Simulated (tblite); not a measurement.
# Geometry relaxation of SiCl4

System: SiCl4 (Silane, tetrachloro-).
Method: GFN2-xTB geometry optimisation, gas phase (tblite 0.8.0).

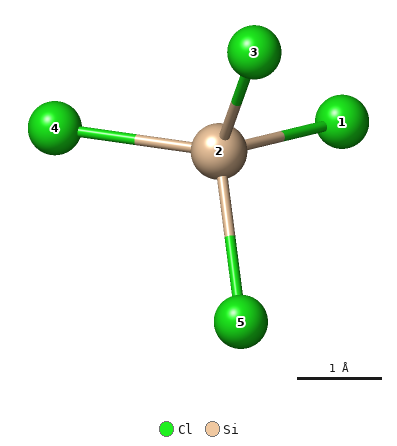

Fig. 1: The input geometry (ball-and-stick view, seen at a tilt; atoms are numbered from 1 in the order of the input).

## The input
```
{"job": {"xc": "GFN2-xTB", "basis": "xTB", "kind": "relax"}, "charge": 0, "multiplicity": 1}
Cl    -1.527200    -0.359000     1.334300
Si    -0.039200     0.037600    -0.048200
Cl     0.118700    -1.618300    -1.324100
Cl    -0.317300     1.850300    -1.084600
Cl     1.799600     0.100800     1.053900
```

The first line tells a small driver script what to run in tblite; the rest is the geometry in Å.

Run as:
```bash
OMP_NUM_THREADS=1 python <driver script> task.json out
```

## What the program printed
```
step      E/eV     max force
  0    -546.38348    1.408
  1    -546.47173    1.228
  2    -546.61183    1.129
  3    -546.64883    0.317
  4    -546.65281    0.171
  5    -546.65476    0.166
  6    -546.65793    0.167
  7    -546.66135    0.138
  8    -546.66323    0.103
  9    -546.66371    0.049
 10    -546.66378    0.017
 11    -546.66379    0.007
 12    -546.66380    0.005
 13    -546.66380    0.005
 14    -546.66380    0.008
 15    -546.66381    0.010
 16    -546.66382    0.007
 17    -546.66382    0.003
```

## Trajectory as extended XYZ (Å, eV, eV/Å), 12 frames, from step=0 to step=17
```
5
Properties=species:S:1:pos:R:3:forces:R:3 step=0 energy=-546.38348
Cl   -1.5272   -0.3590    1.3343    0.6190   0.2880  -0.7030
Si   -0.0392    0.0376   -0.0482    0.5470  -0.1250   0.1730
Cl    0.1187   -1.6183   -1.3241   -0.1330   1.0050   0.6100
Cl   -0.3173    1.8503   -1.0846    0.1520  -1.2250   0.6770
Cl    1.7996    0.1008    1.0539   -1.1860   0.0570  -0.7570
5
Properties=species:S:1:pos:R:3:forces:R:3 step=1 energy=-546.47173
Cl   -1.5184   -0.3549    1.3243    0.5060   0.2560  -0.5910
Si   -0.0314    0.0358   -0.0457    0.4670  -0.0970   0.1570
Cl    0.1168   -1.6040   -1.3154   -0.1120   0.8470   0.4900
Cl   -0.3151    1.8328   -1.0750    0.1340  -1.0690   0.5900
Cl    1.7827    0.1016    1.0431   -0.9950   0.0630  -0.6460
5
Properties=species:S:1:pos:R:3:forces:R:3 step=3 energy=-546.64883
Cl   -1.4881   -0.3378    1.2872   -0.0040   0.1110  -0.1000
Si   -0.0059    0.0293   -0.0362    0.0620  -0.0520   0.0800
Cl    0.1095   -1.5519   -1.2875   -0.0360   0.1350  -0.0490
Cl   -0.3070    1.7649   -1.0377    0.0210  -0.2830   0.1420
Cl    1.7260    0.1070    1.0055   -0.0430   0.0900  -0.0740
5
Properties=species:S:1:pos:R:3:forces:R:3 step=4 energy=-546.65281
Cl   -1.4856   -0.3349    1.2827   -0.0710   0.0890  -0.0340
Si   -0.0031    0.0280   -0.0344    0.0050  -0.0650   0.0690
Cl    0.1084   -1.5458   -1.2857   -0.0260   0.0420  -0.1140
Cl   -0.3060    1.7555   -1.0328    0.0010  -0.1560   0.0700
Cl    1.7208    0.1086    1.0014    0.0910   0.0910   0.0100
5
Properties=species:S:1:pos:R:3:forces:R:3 step=6 energy=-546.65793
Cl   -1.4891   -0.3257    1.2765   -0.1280   0.0420   0.0510
Si   -0.0001    0.0213   -0.0275    0.0220  -0.1110   0.0570
Cl    0.1054   -1.5373   -1.2931   -0.0110  -0.0330  -0.1270
Cl   -0.3053    1.7362   -1.0236   -0.0260   0.0400  -0.0380
Cl    1.7236    0.1169    0.9989    0.1440   0.0630   0.0570
5
Properties=species:S:1:pos:R:3:forces:R:3 step=7 energy=-546.66135
Cl   -1.4968   -0.3173    1.2740   -0.1120   0.0100   0.0720
Si    0.0021    0.0129   -0.0205    0.0620  -0.1140   0.0430
Cl    0.1028   -1.5330   -1.3038   -0.0010  -0.0350  -0.0780
Cl   -0.3056    1.7232   -1.0181   -0.0320   0.1120  -0.0740
Cl    1.7319    0.1256    0.9996    0.0830   0.0270   0.0370
5
Properties=species:S:1:pos:R:3:forces:R:3 step=9 energy=-546.66371
Cl   -1.5075   -0.3108    1.2755   -0.0160  -0.0010   0.0180
Si    0.0058    0.0028   -0.0137    0.0410  -0.0270   0.0060
Cl    0.1010   -1.5320   -1.3157    0.0040   0.0060   0.0030
Cl   -0.3072    1.7183   -1.0171   -0.0090   0.0280  -0.0190
Cl    1.7424    0.1331    1.0022   -0.0200  -0.0070  -0.0090
5
Properties=species:S:1:pos:R:3:forces:R:3 step=10 energy=-546.66378
Cl   -1.5080   -0.3111    1.2762   -0.0010   0.0030   0.0050
Si    0.0065    0.0024   -0.0137    0.0160  -0.0060   0.0020
Cl    0.1012   -1.5323   -1.3156    0.0040   0.0070   0.0030
Cl   -0.3074    1.7197   -1.0179   -0.0040   0.0020  -0.0040
Cl    1.7422    0.1328    1.0022   -0.0140  -0.0060  -0.0060
5
Properties=species:S:1:pos:R:3:forces:R:3 step=12 energy=-546.66380
Cl   -1.5079   -0.3110    1.2764    0.0020   0.0040   0.0020
Si    0.0070    0.0022   -0.0137   -0.0020   0.0010   0.0000
Cl    0.1014   -1.5321   -1.3154    0.0040   0.0020  -0.0020
Cl   -0.3076    1.7199   -1.0181   -0.0030  -0.0030  -0.0010
Cl    1.7415    0.1324    1.0020    0.0000  -0.0040   0.0020
5
Properties=species:S:1:pos:R:3:forces:R:3 step=13 energy=-546.66380
Cl   -1.5079   -0.3108    1.2765    0.0020   0.0040   0.0020
Si    0.0071    0.0022   -0.0137   -0.0040   0.0020  -0.0010
Cl    0.1015   -1.5319   -1.3154    0.0040   0.0000  -0.0030
Cl   -0.3077    1.7197   -1.0181   -0.0030  -0.0020  -0.0010
Cl    1.7414    0.1323    1.0020    0.0020  -0.0040   0.0030
5
Properties=species:S:1:pos:R:3:forces:R:3 step=15 energy=-546.66381
Cl   -1.5076   -0.3096    1.2771    0.0010   0.0010   0.0020
Si    0.0072    0.0021   -0.0136   -0.0080   0.0010  -0.0010
Cl    0.1025   -1.5311   -1.3161    0.0020  -0.0030  -0.0030
Cl   -0.3087    1.7189   -1.0184   -0.0020   0.0030  -0.0030
Cl    1.7411    0.1312    1.0022    0.0080  -0.0020   0.0060
5
Properties=species:S:1:pos:R:3:forces:R:3 step=17 energy=-546.66382
Cl   -1.5073   -0.3085    1.2779    0.0000   0.0000   0.0000
Si    0.0069    0.0022   -0.0137   -0.0020   0.0000   0.0000
Cl    0.1037   -1.5307   -1.3167    0.0000  -0.0010   0.0000
Cl   -0.3099    1.7186   -1.0190    0.0000   0.0020  -0.0010
Cl    1.7410    0.1298    1.0028    0.0020   0.0000   0.0020
```

## Results in brief

| quantity | value |
| --- | --- |
| outcome | converged |
| total energy | −546.6638 eV |
| hardware | 1 CPU thread, shared host |
| peak memory | 0.17 GiB |

Run time: the GFN2-xTB geometry optimisation behind this (5 atoms in its input) took 0.12 s of wall time on one thread of Arm Neoverse V2. The machine was shared, so the time is rough.
